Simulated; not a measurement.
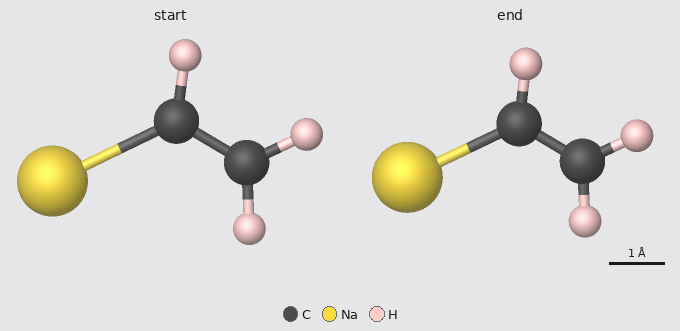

The structure of C2H3Na before (left) and after (right) a relaxation, at one scale.

A ball-and-stick model, seen face on.

The calculation used RKS PBE-D4/def2-SVP. (force threshold 0.03 eV/Å; at most 250 steps)

Question: Describe what moved and what it gained.

Answer: The energy falls by 25.6 kcal/mol in 4 geometry steps. The largest force component goes from 3.5 to 0.027 eV/Å. The Na atom moves most after the best rigid fit: 0.28 Å. By element the largest moves are Na 0.28 Å, H 0.18 Å, C 0.08 Å. Near-neighbour distances that change, for instance: C–Na 2.549 → 2.295 Å, C–C 1.498 → 1.352 Å, C–H 1.230 → 1.115 Å.

Run time: the run behind this (6 atoms in its input) took 3.9 s of wall time on 2 threads of Arm Neoverse V2. The host was shared with other jobs. The program was a development build.
